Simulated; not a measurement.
# WGe₂P₄ bilayer: electron bands

WGe₂P₄ bilayer, a = 3.496 Å in the plane. The plot shows bands calculated with the PBE functional (a plane-wave cutoff of 420 eV and 18 × 18 × 1 k-points). Zero is the top of the valence band.

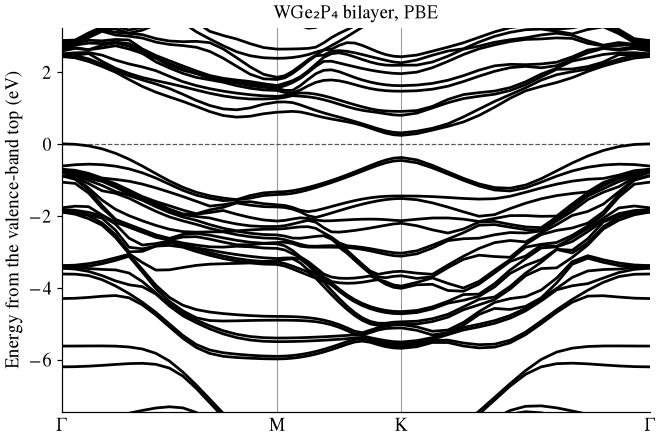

Along this path the valence-band top lies at Γ and the conduction-band bottom at K. That makes an indirect gap of 0.24 eV. Vertical transitions start at 0.62 eV, at K. Spin–orbit coupling is left out.

| point | highest filled (eV) | lowest empty (eV) | difference (eV) |
| --- | --- | --- | --- |
| Γ | 0.00 | 2.43 | 2.43 |
| M | −1.34 | 0.88 | 2.22 |
| K | −0.38 | 0.24 | 0.62 |

Cost of the run (SCF, bands and DOS, PBE-D4, Ge2P4W, 14 atoms, k-mesh 18×18×1, cutoff 420 eV): 1.9 min of wall time on 4 threads of Intel Xeon Platinum 8488C (Sapphire Rapids), shared host.
